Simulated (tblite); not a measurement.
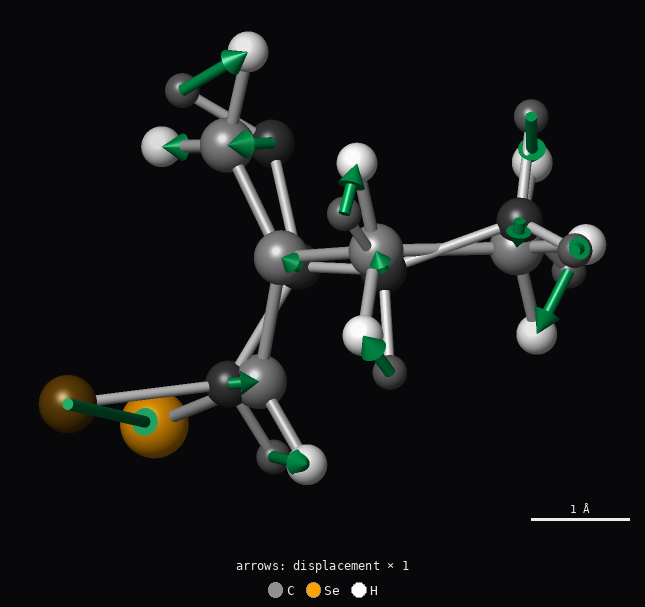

A relaxation of C$_{5}$H$_{8}$Se (charge −1, multiplicity 2). The starting structure is drawn faded, the final one solid; green arrows show the displacements, at their true length. The two geometries are superimposed by the best rigid fit.

Style: ball-and-stick. Shown from a free direction.

Method: tblite 0.8.0, GFN2-xTB geometry optimisation, gas phase. 

Describe the change and its energy.

The atom that moves furthest after the best rigid fit is the Se atom (2.25 Å). Largest moves by element: Se 2.25 Å, H 1.28 Å, C 0.58 Å. Near-neighbour distances that change, for instance: C–C 1.463 → 1.362 Å, C–Se 1.772 → 1.849 Å, C–C 1.455 → 1.393 Å, C–C 1.463 → 1.516 Å. Bond angles that change, for instance: C–C–Se 117.8° → 127.2°, H–C–H 109.6° → 117.6°, Se–C–H 121.4° → 114.0°. Among other motions, groups turn about C–C by about 85°, C–C by about 40°. The energy falls by 295.9 kJ/mol in 117 geometry steps. The run took 0.5 s on 1 thread of Arm Neoverse V2, with other jobs on the host.
